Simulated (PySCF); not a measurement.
```xyz
40
charge 0, multiplicity 1
C     3.9808   -2.2212   -0.9173
N     4.0890   -0.8081   -0.5716
C     5.3606   -0.1678   -0.8203
C     3.0198    0.0162   -0.6274
C     2.9686    1.3864   -0.6490
C     1.6763    1.8965   -0.5543
C     0.6891    0.9770   -0.3348
C    -0.7278    1.1946   -0.2848
N    -1.2121    2.3449   -0.6145
C    -2.5942    2.2707   -0.4558
C    -3.5326    3.2778   -0.7639
C    -4.8467    2.9620   -0.3870
C    -5.1203    1.7277    0.2674
C    -4.2472    0.6689    0.4406
C    -2.9719    0.9999    0.0202
N    -1.7505    0.3474    0.2320
C    -1.5440   -0.9978    0.6211
C    -2.1396   -2.0193   -0.0990
C    -1.9179   -3.3084    0.3128
C    -1.1232   -3.5061    1.4755
C    -0.4816   -2.4883    2.1252
C    -0.7691   -1.1887    1.7436
S     1.3632   -0.6362   -0.3258
H     3.0562   -2.5700   -0.4354
H     4.8974   -2.7520   -0.6318
H     3.7489   -2.3692   -2.0012
H     6.1008   -0.8815   -1.0154
H     5.5987    0.4802    0.0341
H     5.3272    0.5063   -1.7161
H     3.8521    2.0058   -0.6181
H     1.4700    2.9032   -0.6802
H    -3.1755    4.2291   -1.1220
H    -5.6817    3.5903   -0.5437
H    -6.1262    1.5858    0.6613
H    -4.4286   -0.3103    0.8624
H    -2.8170   -1.7591   -0.8830
H    -2.3624   -4.1316   -0.2119
H    -1.0021   -4.5027    1.8393
H     0.2013   -2.6989    2.9487
H    -0.2800   -0.4019    2.2882
```

Geometry: a frame of a GFN2-xTB molecular-dynamics simulation, not a minimum.

What structure does this define?

It has 40 atoms: 19 carbon, 17 hydrogen, 3 nitrogen and 1 sulfur (C19H17N3S). As SMILES it reads `CN(C)c1ccc(-c2nc3ccccc3n2-c2ccccc2)s1`. Independent rings (smallest set): 2 of 5 members, 2 of 6 members, 4 of them aromatic.

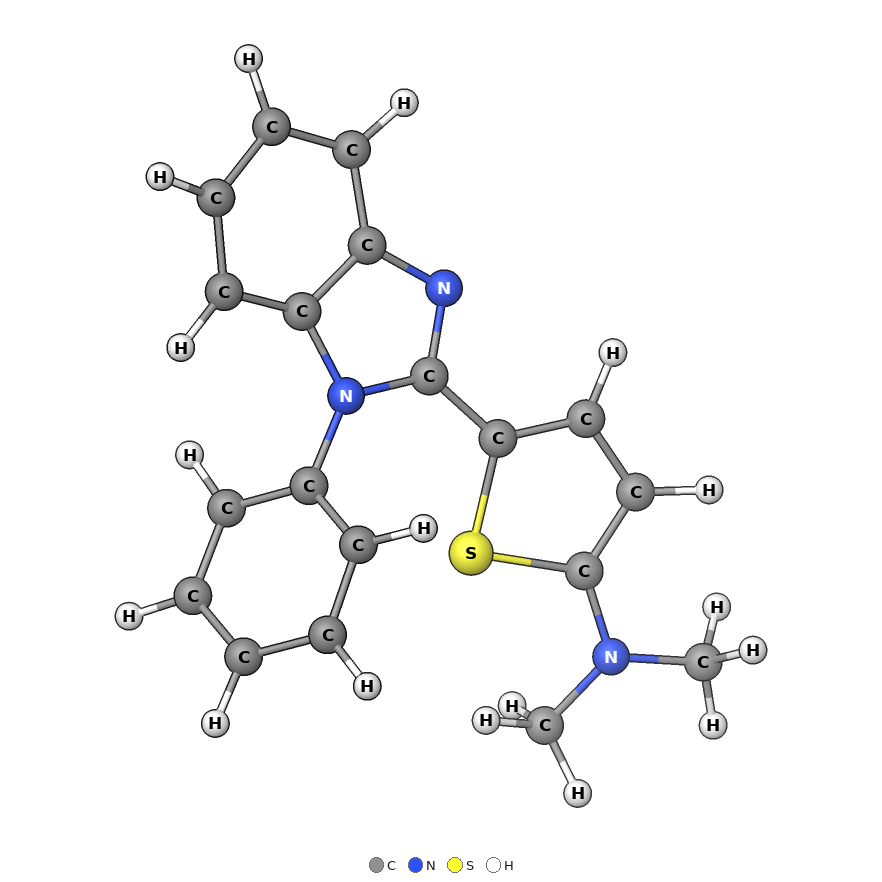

Time and hardware: the calculation behind this (40 atoms in its input) took 44 s (wall time) on one thread of AMD EPYC 7R43, with a peak memory of 0.71 GiB. The host was shared with other jobs, which can slow a run.
